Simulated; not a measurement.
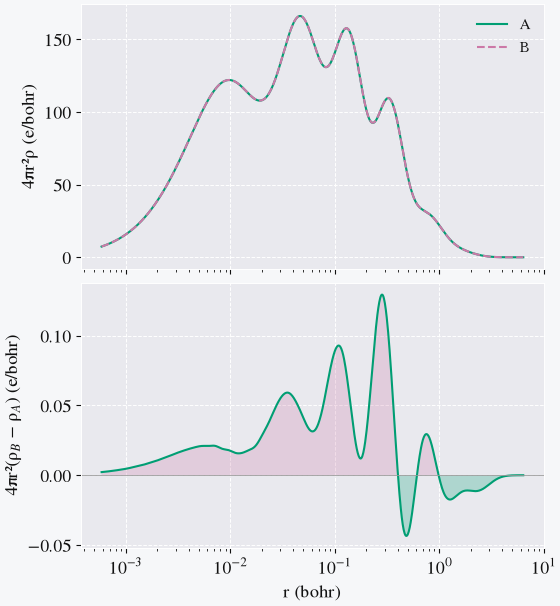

Rn⁴⁺ (Z = 86, 82 electrons) in [Xe] 4f14 5d10 6s2 6p2 was computed by two methods: Slater X-alpha with alpha = 0.865; Slater X-alpha with alpha = 0.883. Both runs are scalar-relativistic and spherical. Computed with the in-house radial solver.

The plot shows both radial densities and the radial density of run B less that of run A; on the logarithmic r axis, areas aren't charges.

A is Slater X-alpha with alpha = 0.865 and B is Slater X-alpha with alpha = 0.883.

Question: How do the two densities differ?

Answer: B holds 0.032 electrons more than A where the difference is positive (most at r = 0.28 bohr) and as many fewer where it is negative (most at r = 0.49 bohr), out of 82 electrons.

Two timed runs behind this needed 0.21 s of wall time each, on one thread (processor not recorded).
